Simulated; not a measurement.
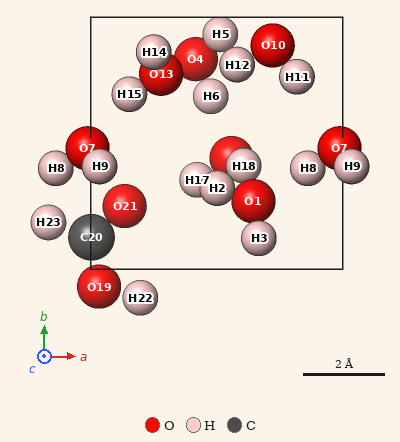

*The input geometry (spheres-only view of the cell of the calculation, along the c axis; atoms are numbered from 1 in the order of the input).*

Molecular dynamics of CH₁₄O₈ (part 1 of 5)

The run: molecular dynamics of CH₁₄O₈ (disordered cell, 23 atoms in the cell). Method and program: DFT PBE, scalar-relativistic, plane waves, PAW, no spin polarisation.

It belongs to a series of runs on one base structure; here: dynamics from the last frame of the run before. Figures and captions count atoms from 1; the log counts them from 0 in places.

## Input file
```yaml
crystal:
  lattice:
    - [6.240251, 0.0, 0.0]
    - [0.0, 6.240251, 0.0]
    - [0.0, 0.0, 6.240251]
  atoms:
    - { symbol: O, position: [0.64635313, 0.2693683, 0.73389389] }
    - { symbol: H, position: [0.50253821, 0.32148699, 0.80693544] }
    - { symbol: H, position: [0.66758917, 0.12215706, 0.78996669] }
    - { symbol: O, position: [0.41783878, 0.83330043, 0.3088022] }
    - { symbol: H, position: [0.51474725, 0.93161088, 0.37012288] }
    - { symbol: H, position: [0.47677157, 0.68576441, 0.29242599] }
    - { symbol: O, position: [-0.01175828, 0.47941677, 0.92636593] }
    - { symbol: H, position: [-0.13810483, 0.40011611, 0.86866248] }
    - { symbol: H, position: [0.03560898, 0.40737423, 1.05139777] }
    - { symbol: O, position: [0.72256255, 0.88757484, 0.94862398] }
    - { symbol: H, position: [0.81895111, 0.76346766, 0.93633966] }
    - { symbol: H, position: [0.58144684, 0.81173985, 0.95318827] }
    - { symbol: O, position: [0.28011499, 0.77532422, -0.18613433] }
    - { symbol: H, position: [0.2505052, 0.86114209, -0.06949498] }
    - { symbol: H, position: [0.15402301, 0.69394601, -0.19519112] }
    - { symbol: O, position: [0.55952244, 0.44088511, 0.3111831] }
    - { symbol: H, position: [0.42279429, 0.35429931, 0.31590437] }
    - { symbol: H, position: [0.60729544, 0.41056369, 0.45815723] }
    - { symbol: O, position: [0.03383948, -0.06928612, 0.42610154] }
    - { symbol: C, position: [0.00368769, 0.1264086, 0.36988911] }
    - { symbol: O, position: [0.13513584, 0.25024952, 0.29304573] }
    - { symbol: H, position: [0.19750615, -0.11354789, 0.40748268] }
    - { symbol: H, position: [-0.16717123, 0.18517961, 0.3693005] }
basis:
  ecutwfc: 420.0
kpoints:
  mp_grid: { grid: [1, 1, 1] }
hamiltonian:
  xc: pbe
scf:
  occupations: { method: fermi_dirac, width: 0.05 }
  lower_state_search: "off"
md:
  timestep: 0.5
  n_steps: 400
  ensemble: nvt_nose_hoover
  temperature: 300.0
  initial_velocities: maxwell_boltzmann
  seed: 801397
  nose_hoover: { tau: 200.0, chain_length: 3 }
  masses: [{ species: H, mass: 2.014 }]
```

Hardware: 1 thread of AMD EPYC (Zen 4), 24 GiB of memory available, shared host.

Command:
```bash
dft run input.yaml --threads 1 --pin off --max-ram 3072MiB --backend cpu --events-out ev --progress --plain --runs-dir out
```

## The program's output
```
Warning: md: disabling space-group detection — thermal motion breaks the input geometry's symmetry, so no spatial operation reduces the k-mesh or symmetrises the density; time reversal is kept, so that k and −k are solved as one point where they differ and the mesh holds both, and exact exchange and, on two spinor components, a DFT+U term hold to it where the run has them: on two components no moment then forms, and a state that bears one, which a typed moment (crystal.atoms[].spin; refused beside efield: under a hybrid functional) reaches, can lie lower, under hf by electronvolts; crystal.symmetry.detect: false (a key that needs symmetry detection or time reversal refuses this as the deck is read) with time_reversal: false beside it drops time reversal too
Engine: dft, x86_64-unknown-linux-gnu
Pseudopotentials: kind: paw
Pseudopotential: O, paw, valence charge 6, recommended cutoff 420 eV (normal), O.paw
Pseudopotential: H, paw, valence charge 1, recommended cutoff 420 eV (normal), H.paw
Pseudopotential: C, paw, valence charge 4, recommended cutoff 420 eV (normal), C.paw
Functional definition: PBE
  parameter kappa = 0.804
  parameter beta = 0.06672455060314922
  exchange = pbe_x(kappa = kappa, mu = beta*pi^2/3)
  correlation = pbe_c(beta = beta)
Crystal: 23 atoms, lattice volume = 243.000 Å³
Basis set: ecut = 420 eV, 4729 PW (Γ), exchange–correlation on 90×90×90 points (8 copies of the dense FFT grid, shifted against one another)
Bands: 56, of which v1, the nominal top of the filled ones, is band 33 counted from 1 (32 counted from 0)
Symmetry: 1 space group operations
k-points: 1
Non-local potential: O, projectors of the file, l = 0: 2, l = 1: 2, l = 2: 1
Non-local potential: H, projectors of the file, l = 0: 2, l = 1: 1
Non-local potential: C, projectors of the file, l = 0: 2, l = 1: 2, l = 2: 1
PAW form: soft (Blöchl's): semilocal exchange-correlation on the pseudo side does not see the compensation charge
PAW one-centre angular grid: O, 110 points (default); XC on 64 Gauss nodes
PAW one-centre angular grid: H, 110 points (default); XC on 64 Gauss nodes
PAW one-centre angular grid: C, 110 points (default); XC on 64 Gauss nodes
Initial density: superposition of atomic densities (neutral atoms: chi_scale 0, normalization atom), corrected by the library's trained network
Initial wavefunctions: pseudopotential atomic-orbital guess
Functional: x = pbe(κ = 0.804, μ = 0.2195149727645171), c = pbe(β = 0.06672455060314922)
SCF iter   1: F=—  HF=-5013.937200 eV  |F-HF|=—  |Δ(HF+E_count)|=         —  Δρ=4.59e-3  dr2=5.15e-2  ethr=1.77e-3  ⟨swp⟩=6.0  Hψ=253  notcnv=0  defer=12
preconditioner: auto → Resta (q_TF=auto, 2.196 Å⁻¹)  ε∞=2.2  [insulator: Δε(μ)=4.733 eV  Ē_g=17.663 eV  σ=0.050 eV  W_gap=1.00  n_scr=32 (ndim 8)  ℏωp=19.4 eV  f_vac=0.280  D(μ)=0.00/eV (n_scr^D=0)  ε∞_Penn≈2.2]
SCF iter   2: F=—  HF=-5013.917796 eV  |F-HF|=—  |Δ(HF+E_count)|=   1.94e-2  Δρ=2.10e-3  dr2=7.82e-3  ethr=7.81e-5  ⟨swp⟩=3.0  Hψ=102  notcnv=0  defer=19
SCF iter   3: F=—  HF=-5013.914524 eV  |F-HF|=—  |Δ(HF+E_count)|=   3.27e-3  Δρ=8.36e-4  dr2=2.13e-3  ethr=1.18e-5  ⟨swp⟩=2.0  Hψ=61  notcnv=0  defer=19
SCF iter   4: F=—  HF=-5013.913885 eV  |F-HF|=—  |Δ(HF+E_count)|=   6.39e-4  Δρ=4.97e-4  dr2=5.55e-4  ethr=3.23e-6  ⟨swp⟩=2.0  Hψ=68  notcnv=0  defer=19
SCF iter   5: F=—  HF=-5013.913812 eV  |F-HF|=—  |Δ(HF+E_count)|=   7.32e-5  Δρ=1.71e-4  dr2=6.04e-5  ethr=8.40e-7  ⟨swp⟩=2.0  Hψ=70  notcnv=0  defer=19
SCF iter   6: F=—  HF=-5013.913751 eV  |F-HF|=—  |Δ(HF+E_count)|=   6.03e-5  Δρ=5.26e-5  dr2=6.95e-6  ethr=9.15e-8  ⟨swp⟩=2.0  Hψ=70  notcnv=0  defer=19
SCF iter   7: F=—  HF=-5013.913743 eV  |F-HF|=—  |Δ(HF+E_count)|=   8.33e-6  Δρ=1.87e-5  dr2=7.00e-7  ethr=1.05e-8  ⟨swp⟩=2.0  Hψ=70  notcnv=0  defer=19
SCF iter   8: F=—  HF=-5013.913743 eV  |F-HF|=—  |Δ(HF+E_count)|=   9.90e-8  Δρ=6.15e-6  dr2=8.09e-8  ethr=1.06e-9  ⟨swp⟩=2.0  Hψ=70  notcnv=0  defer=19
SCF iter   9: F=-5013.913743 eV  HF=-5013.913743 eV  |F-HF|=2.03e-9  |Δ(HF+E_count)|=   3.46e-8  Δρ=1.47e-6  dr2=6.14e-9  ethr=3.48e-11  ⟨swp⟩=5.0  Hψ=167  notcnv=0
SCF 1 converged in 9 iterations: F = -5013.913743 eV  dr2 = 6.14e-9
  greatest PAW one-centre occupation: 0.873 electrons in one spin orbital (limit 2), on the O atom at site 20 (counted from 0), in its partial waves of l = 0
md step     0: t =     0.00 fs  T =   300.0 K  F+E_penalty+E_count = -5013.91374318 eV  E_kin = 0.853116 eV  conserved = -5013.06062718 eV  (9 SCF iters)
Initial density: handed on by an earlier stage of this run
Initial wavefunctions: those handed on with the density
iter 1 solved again at ethr=7.48e-6 eV; its pass at ethr=3.10e-3 eV (dr2=4.94e-3 eV) is discarded
SCF iter   1: F=—  HF=-5013.869985 eV  |F-HF|=—  |Δ(HF+E_count)|=         —  Δρ=2.08e-3  dr2=4.95e-3  ethr=7.48e-6  ⟨swp⟩=6.0  Hψ=262  notcnv=0
preconditioner: auto → Resta (q_TF=auto, 2.196 Å⁻¹)  ε∞=2.2  [insulator: Δε(μ)=4.900 eV  Ē_g=17.635 eV  σ=0.050 eV  W_gap=1.00  n_scr=32 (ndim 8)  ℏωp=19.4 eV  f_vac=0.286  D(μ)=0.00/eV (n_scr^D=0)  ε∞_Penn≈2.2]
SCF iter   2: F=—  HF=-5013.869114 eV  |F-HF|=—  |Δ(HF+E_count)|=   8.71e-4  Δρ=9.04e-4  dr2=7.96e-4  ethr=7.48e-6  ⟨swp⟩=2.0  Hψ=81  notcnv=0
SCF iter   3: F=—  HF=-5013.869073 eV  |F-HF|=—  |Δ(HF+E_count)|=   4.11e-5  Δρ=4.10e-4  dr2=1.66e-4  ethr=1.21e-6  ⟨swp⟩=2.0  Hψ=71  notcnv=0
SCF iter   4: F=—  HF=-5013.869090 eV  |F-HF|=—  |Δ(HF+E_count)|=   1.75e-5  Δρ=8.76e-5  dr2=1.76e-5  ethr=2.52e-7  ⟨swp⟩=2.0  Hψ=80  notcnv=0
SCF iter   5: F=—  HF=-5013.869024 eV  |F-HF|=—  |Δ(HF+E_count)|=   6.59e-5  Δρ=5.67e-5  dr2=6.89e-6  ethr=2.67e-8  ⟨swp⟩=2.0  Hψ=89  notcnv=0
SCF iter   6: F=—  HF=-5013.869024 eV  |F-HF|=—  |Δ(HF+E_count)|=   4.85e-7  Δρ=2.32e-5  dr2=1.19e-6  ethr=1.04e-8  ⟨swp⟩=2.0  Hψ=57  notcnv=0
SCF iter   7: F=—  HF=-5013.869024 eV  |F-HF|=—  |Δ(HF+E_count)|=   3.41e-8  Δρ=8.47e-6  dr2=1.51e-7  ethr=1.81e-9  ⟨swp⟩=3.0  Hψ=89  notcnv=0
SCF iter   8: F=-5013.869024 eV  HF=-5013.869024 eV  |F-HF|=1.29e-9  |Δ(HF+E_count)|=   1.67e-8  Δρ=1.46e-6  dr2=3.33e-9  ethr=3.48e-11  ⟨swp⟩=3.0  Hψ=199  notcnv=0
SCF 2 converged in 8 iterations: F = -5013.869024 eV  dr2 = 3.33e-9
  greatest PAW one-centre occupation: 0.874 electrons in one spin orbital (limit 2), on the O atom at site 20 (counted from 0), in its partial waves of l = 0
md step     1: t =     0.50 fs  T =   284.5 K  F+E_penalty+E_count = -5013.86902375 eV  E_kin = 0.809007 eV  conserved = -5013.06001692 eV  (8 SCF iters)
[... from here on the SCF iterations and repeated set-up lines of each step are left out, up to the last step ...]
md step     2: t =     1.00 fs  T =   275.1 K  F+E_penalty+E_count = -5013.84203868 eV  E_kin = 0.782349 eV  conserved = -5013.05969027 eV  (8 SCF iters)
md step     3: t =     1.50 fs  T =   273.6 K  F+E_penalty+E_count = -5013.83779640 eV  E_kin = 0.778052 eV  conserved = -5013.05974668 eV  (8 SCF iters)
md step     4: t =     2.00 fs  T =   279.6 K  F+E_penalty+E_count = -5013.85526317 eV  E_kin = 0.795074 eV  conserved = -5013.06019298 eV  (8 SCF iters)
md step     5: t =     2.50 fs  T =   290.6 K  F+E_penalty+E_count = -5013.88734880 eV  E_kin = 0.826437 eV  conserved = -5013.06091887 eV  (4 SCF iters)
md step     6: t =     3.00 fs  T =   302.8 K  F+E_penalty+E_count = -5013.92271671 eV  E_kin = 0.861020 eV  conserved = -5013.06170668 eV  (4 SCF iters)
md step     7: t =     3.50 fs  T =   311.9 K  F+E_penalty+E_count = -5013.94921156 eV  E_kin = 0.886935 eV  conserved = -5013.06229016 eV  (4 SCF iters)
md step     8: t =     4.00 fs  T =   314.9 K  F+E_penalty+E_count = -5013.95798130 eV  E_kin = 0.895555 eV  conserved = -5013.06244256 eV  (3 SCF iters)
md step     9: t =     4.50 fs  T =   311.2 K  F+E_penalty+E_count = -5013.94692567 eV  E_kin = 0.884876 eV  conserved = -5013.06206915 eV  (4 SCF iters)
md step    10: t =     5.00 fs  T =   302.7 K  F+E_penalty+E_count = -5013.92202475 eV  E_kin = 0.860759 eV  conserved = -5013.06128669 eV  (8 SCF iters)
md step    11: t =     5.50 fs  T =   293.6 K  F+E_penalty+E_count = -5013.89540597 eV  E_kin = 0.834996 eV  conserved = -5013.06043355 eV  (4 SCF iters)
md step    12: t =     6.00 fs  T =   288.4 K  F+E_penalty+E_count = -5013.88016394 eV  E_kin = 0.820259 eV  conserved = -5013.05993034 eV  (3 SCF iters)
md step    13: t =     6.50 fs  T =   289.8 K  F+E_penalty+E_count = -5013.88409916 eV  E_kin = 0.824108 eV  conserved = -5013.06001903 eV  (4 SCF iters)
md step    14: t =     7.00 fs  T =   297.3 K  F+E_penalty+E_count = -5013.90610316 eV  E_kin = 0.845541 eV  conserved = -5013.06059238 eV  (4 SCF iters)
md step    15: t =     7.50 fs  T =   308.2 K  F+E_penalty+E_count = -5013.93764561 eV  E_kin = 0.876393 eV  conserved = -5013.06128608 eV  (4 SCF iters)
md step    16: t =     8.00 fs  T =   318.7 K  F+E_penalty+E_count = -5013.96810182 eV  E_kin = 0.906391 eV  conserved = -5013.06174688 eV  (4 SCF iters)
md step    17: t =     8.50 fs  T =   326.4 K  F+E_penalty+E_count = -5013.99002905 eV  E_kin = 0.928224 eV  conserved = -5013.06184373 eV  (3 SCF iters)
md step    18: t =     9.00 fs  T =   330.4 K  F+E_penalty+E_count = -5014.00128491 eV  E_kin = 0.939641 eV  conserved = -5013.06168399 eV  (4 SCF iters)
md step    19: t =     9.50 fs  T =   331.3 K  F+E_penalty+E_count = -5014.00365231 eV  E_kin = 0.942210 eV  conserved = -5013.06148196 eV  (4 SCF iters)
md step    20: t =    10.00 fs  T =   330.0 K  F+E_penalty+E_count = -5013.99980074 eV  E_kin = 0.938439 eV  conserved = -5013.06140038 eV  (8 SCF iters)
md step    21: t =    10.50 fs  T =   326.8 K  F+E_penalty+E_count = -5013.99088788 eV  E_kin = 0.929461 eV  conserved = -5013.06146267 eV  (4 SCF iters)
md step    22: t =    11.00 fs  T =   321.6 K  F+E_penalty+E_count = -5013.97614358 eV  E_kin = 0.914606 eV  conserved = -5013.06156981 eV  (3 SCF iters)
md step    23: t =    11.50 fs  T =   313.9 K  F+E_penalty+E_count = -5013.95426608 eV  E_kin = 0.892710 eV  conserved = -5013.06158420 eV  (4 SCF iters)
md step    24: t =    12.00 fs  T =   303.8 K  F+E_penalty+E_count = -5013.92533926 eV  E_kin = 0.863936 eV  conserved = -5013.06142780 eV  (3 SCF iters)
md step    25: t =    12.50 fs  T =   292.2 K  F+E_penalty+E_count = -5013.89192551 eV  E_kin = 0.830824 eV  conserved = -5013.06112157 eV  (3 SCF iters)
md step    26: t =    13.00 fs  T =   280.6 K  F+E_penalty+E_count = -5013.85879713 eV  E_kin = 0.798061 eV  conserved = -5013.06075208 eV  (4 SCF iters)
md step    27: t =    13.50 fs  T =   271.2 K  F+E_penalty+E_count = -5013.83162164 eV  E_kin = 0.771200 eV  conserved = -5013.06043424 eV  (4 SCF iters)
md step    28: t =    14.00 fs  T =   265.5 K  F+E_penalty+E_count = -5013.81518029 eV  E_kin = 0.754904 eV  conserved = -5013.06028658 eV  (3 SCF iters)
md step    29: t =    14.50 fs  T =   264.2 K  F+E_penalty+E_count = -5013.81156370 eV  E_kin = 0.751169 eV  conserved = -5013.06040322 eV  (3 SCF iters)
md step    30: t =    15.00 fs  T =   266.6 K  F+E_penalty+E_count = -5013.81882108 eV  E_kin = 0.758026 eV  conserved = -5013.06080379 eV  (8 SCF iters)
md step    31: t =    15.50 fs  T =   270.6 K  F+E_penalty+E_count = -5013.83078842 eV  E_kin = 0.769415 eV  conserved = -5013.06138325 eV  (4 SCF iters)
md step    32: t =    16.00 fs  T =   273.2 K  F+E_penalty+E_count = -5013.83877535 eV  E_kin = 0.776873 eV  conserved = -5013.06191480 eV  (4 SCF iters)
md step    33: t =    16.50 fs  T =   271.8 K  F+E_penalty+E_count = -5013.83504099 eV  E_kin = 0.772928 eV  conserved = -5013.06212795 eV  (4 SCF iters)
md step    34: t =    17.00 fs  T =   265.5 K  F+E_penalty+E_count = -5013.81682059 eV  E_kin = 0.754992 eV  conserved = -5013.06184710 eV  (4 SCF iters)
md step    35: t =    17.50 fs  T =   255.9 K  F+E_penalty+E_count = -5013.78880361 eV  E_kin = 0.727697 eV  conserved = -5013.06113038 eV  (4 SCF iters)
md step    36: t =    18.00 fs  T =   246.8 K  F+E_penalty+E_count = -5013.76209135 eV  E_kin = 0.701815 eV  conserved = -5013.06030565 eV  (3 SCF iters)
md step    37: t =    18.50 fs  T =   242.4 K  F+E_penalty+E_count = -5013.74922028 eV  E_kin = 0.689437 eV  conserved = -5013.05981945 eV  (3 SCF iters)
md step    38: t =    19.00 fs  T =   245.3 K  F+E_penalty+E_count = -5013.75753291 eV  E_kin = 0.697628 eV  conserved = -5013.05994994 eV  (4 SCF iters)
md step    39: t =    19.50 fs  T =   254.8 K  F+E_penalty+E_count = -5013.78507393 eV  E_kin = 0.724523 eV  conserved = -5013.06060630 eV  (4 SCF iters)
md step    40: t =    20.00 fs  T =   267.4 K  F+E_penalty+E_count = -5013.82188625 eV  E_kin = 0.760549 eV  conserved = -5013.06140601 eV  (8 SCF iters)
md step    41: t =    20.50 fs  T =   279.1 K  F+E_penalty+E_count = -5013.85562989 eV  E_kin = 0.793764 eV  conserved = -5013.06194872 eV  (4 SCF iters)
md step    42: t =    21.00 fs  T =   286.8 K  F+E_penalty+E_count = -5013.87760343 eV  E_kin = 0.815661 eV  conserved = -5013.06204071 eV  (3 SCF iters)
md step    43: t =    21.50 fs  T =   289.8 K  F+E_penalty+E_count = -5013.88583700 eV  E_kin = 0.824216 eV  conserved = -5013.06173470 eV  (3 SCF iters)
md step    44: t =    22.00 fs  T =   289.5 K  F+E_penalty+E_count = -5013.88447176 eV  E_kin = 0.823361 eV  conserved = -5013.06124176 eV  (4 SCF iters)
md step    45: t =    22.50 fs  T =   288.4 K  F+E_penalty+E_count = -5013.88068510 eV  E_kin = 0.820030 eV  conserved = -5013.06080269 eV  (4 SCF iters)
md step    46: t =    23.00 fs  T =   288.6 K  F+E_penalty+E_count = -5013.88110214 eV  E_kin = 0.820688 eV  conserved = -5013.06057898 eV  (3 SCF iters)
md step    47: t =    23.50 fs  T =   291.5 K  F+E_penalty+E_count = -5013.88927850 eV  E_kin = 0.828850 eV  conserved = -5013.06061162 eV  (4 SCF iters)
md step    48: t =    24.00 fs  T =   296.9 K  F+E_penalty+E_count = -5013.90494793 eV  E_kin = 0.844304 eV  conserved = -5013.06084465 eV  (4 SCF iters)
md step    49: t =    24.50 fs  T =   303.8 K  F+E_penalty+E_count = -5013.92479386 eV  E_kin = 0.863842 eV  conserved = -5013.06117221 eV  (4 SCF iters)
md step    50: t =    25.00 fs  T =   310.4 K  F+E_penalty+E_count = -5013.94402346 eV  E_kin = 0.882783 eV  conserved = -5013.06147903 eV  (8 SCF iters)
md step    51: t =    25.50 fs  T =   315.3 K  F+E_penalty+E_count = -5013.95811443 eV  E_kin = 0.896707 eV  conserved = -5013.06166516 eV  (4 SCF iters)
md step    52: t =    26.00 fs  T =   317.5 K  F+E_penalty+E_count = -5013.96435626 eV  E_kin = 0.902965 eV  conserved = -5013.06166807 eV  (4 SCF iters)
md step    53: t =    26.50 fs  T =   317.0 K  F+E_penalty+E_count = -5013.96277408 eV  E_kin = 0.901567 eV  conserved = -5013.06150191 eV  (4 SCF iters)
md step    54: t =    27.00 fs  T =   314.7 K  F+E_penalty+E_count = -5013.95588333 eV  E_kin = 0.894917 eV  conserved = -5013.06127922 eV  (3 SCF iters)
md step    55: t =    27.50 fs  T =   311.6 K  F+E_penalty+E_count = -5013.94701064 eV  E_kin = 0.886171 eV  conserved = -5013.06116893 eV  (3 SCF iters)
md step    56: t =    28.00 fs  T =   308.4 K  F+E_penalty+E_count = -5013.93783327 eV  E_kin = 0.876891 eV  conserved = -5013.06128725 eV  (3 SCF iters)
md step    57: t =    28.50 fs  T =   304.4 K  F+E_penalty+E_count = -5013.92675679 eV  E_kin = 0.865534 eV  conserved = -5013.06158372 eV  (4 SCF iters)
md step    58: t =    29.00 fs  T =   298.3 K  F+E_penalty+E_count = -5013.90973666 eV  E_kin = 0.848285 eV  conserved = -5013.06182779 eV  (3 SCF iters)
md step    59: t =    29.50 fs  T =   289.2 K  F+E_penalty+E_count = -5013.88366350 eV  E_kin = 0.822311 eV  conserved = -5013.06174370 eV  (3 SCF iters)
md step    60: t =    30.00 fs  T =   277.6 K  F+E_penalty+E_count = -5013.85025706 eV  E_kin = 0.789432 eV  conserved = -5013.06123136 eV  (8 SCF iters)
md step    61: t =    30.50 fs  T =   266.3 K  F+E_penalty+E_count = -5013.81733304 eV  E_kin = 0.757253 eV  conserved = -5013.06050107 eV  (4 SCF iters)
md step    62: t =    31.00 fs  T =   258.8 K  F+E_penalty+E_count = -5013.79562217 eV  E_kin = 0.736085 eV  conserved = -5013.05997386 eV  (3 SCF iters)
md step    63: t =    31.50 fs  T =   257.8 K  F+E_penalty+E_count = -5013.79261437 eV  E_kin = 0.733078 eV  conserved = -5013.05998938 eV  (3 SCF iters)
md step    64: t =    32.00 fs  T =   262.9 K  F+E_penalty+E_count = -5013.80762827 eV  E_kin = 0.747542 eV  conserved = -5013.06055703 eV  (4 SCF iters)
md step    65: t =    32.50 fs  T =   271.0 K  F+E_penalty+E_count = -5013.83166594 eV  E_kin = 0.770785 eV  conserved = -5013.06137187 eV  (4 SCF iters)
md step    66: t =    33.00 fs  T =   277.9 K  F+E_penalty+E_count = -5013.85190389 eV  E_kin = 0.790371 eV  conserved = -5013.06204439 eV  (4 SCF iters)
md step    67: t =    33.50 fs  T =   279.8 K  F+E_penalty+E_count = -5013.85757146 eV  E_kin = 0.795791 eV  conserved = -5013.06231414 eV  (4 SCF iters)
md step    68: t =    34.00 fs  T =   275.2 K  F+E_penalty+E_count = -5013.84403732 eV  E_kin = 0.782477 eV  conserved = -5013.06211653 eV  (3 SCF iters)
md step    69: t =    34.50 fs  T =   264.8 K  F+E_penalty+E_count = -5013.81395360 eV  E_kin = 0.752989 eV  conserved = -5013.06154418 eV  (4 SCF iters)
md step    70: t =    35.00 fs  T =   251.7 K  F+E_penalty+E_count = -5013.77592425 eV  E_kin = 0.715743 eV  conserved = -5013.06078373 eV  (8 SCF iters)
md step    71: t =    35.50 fs  T =   239.9 K  F+E_penalty+E_count = -5013.74162872 eV  E_kin = 0.682193 eV  conserved = -5013.06006192 eV  (4 SCF iters)
automatic band count: iteration 1 solves 39 bands in place of 56: the levels show a gap, and the empty bands left out lie too high to hold charge; the band table lists the bands solved (ty
[...]
preconditioner: auto → Resta (q_TF=auto, 2.196 Å⁻¹)  ε∞=2.2  [insulator: Δε(μ)=5.028 eV  Ē_g=17.563 eV  σ=0.050 eV  W_gap=1.00  n_scr=32 (ndim 8)  ℏωp=19.4 eV  f_vac=0.295  D(μ)=0.00/eV (n_scr^D=0)  ε∞_Penn≈2.2]
SCF iter   2: F=—  HF=-5014.043971 eV  |F-HF|=—  |Δ(HF+E_count)|=   1.67e-3  Δρ=1.02e-3  dr2=9.76e-4  ethr=1.15e-5  ⟨swp⟩=2.0  Hψ=82  notcnv=0
SCF iter   3: F=—  HF=-5014.043861 eV  |F-HF|=—  |Δ(HF+E_count)|=   1.10e-4  Δρ=4.65e-4  dr2=1.90e-4  ethr=1.48e-6  ⟨swp⟩=2.0  Hψ=80  notcnv=0
SCF iter   4: F=—  HF=-5014.043875 eV  |F-HF|=—  |Δ(HF+E_count)|=   1.42e-5  Δρ=1.69e-4  dr2=5.20e-5  ethr=2.87e-7  ⟨swp⟩=3.0  Hψ=105  notcnv=0
SCF iter   5: F=—  HF=-5014.043920 eV  |F-HF|=—  |Δ(HF+E_count)|=   4.48e-5  Δρ=3.62e-5  dr2=2.66e-6  ethr=7.87e-8  ⟨swp⟩=2.0  Hψ=72  notcnv=0
SCF iter   6: F=—  HF=-5014.043920 eV  |F-HF|=—  |Δ(HF+E_count)|=   2.28e-7  Δρ=1.59e-5  dr2=5.40e-7  ethr=4.03e-9  ⟨swp⟩=2.0  Hψ=79  notcnv=0
SCF iter   7: F=—  HF=-5014.043920 eV  |F-HF|=—  |Δ(HF+E_count)|=   1.67e-8  Δρ=4.61e-6  dr2=5.06e-8  ethr=8.18e-10  ⟨swp⟩=2.0  Hψ=80  notcnv=0
SCF iter   8: F=-5014.043920 eV  HF=-5014.043920 eV  |F-HF|=1.90e-9  |Δ(HF+E_count)|=   1.79e-8  Δρ=1.52e-6  dr2=4.69e-9  ethr=3.48e-11  ⟨swp⟩=4.0  Hψ=151  notcnv=0
SCF 401 converged in 8 iterations: F = -5014.043920 eV  dr2 = 4.69e-9
md step   400: t =   200.00 fs  T =   305.5 K  F+E_penalty+E_count = -5014.04391974 eV  E_kin = 0.868654 eV  conserved = -5013.06129806 eV  (8 SCF iters)
```

The PBE dynamics run behind this (23 atoms in its input) took 3.8 min of wall time on one thread of AMD EPYC 9B14 (Zen 4). The machine was shared with other jobs. The program was a development build.
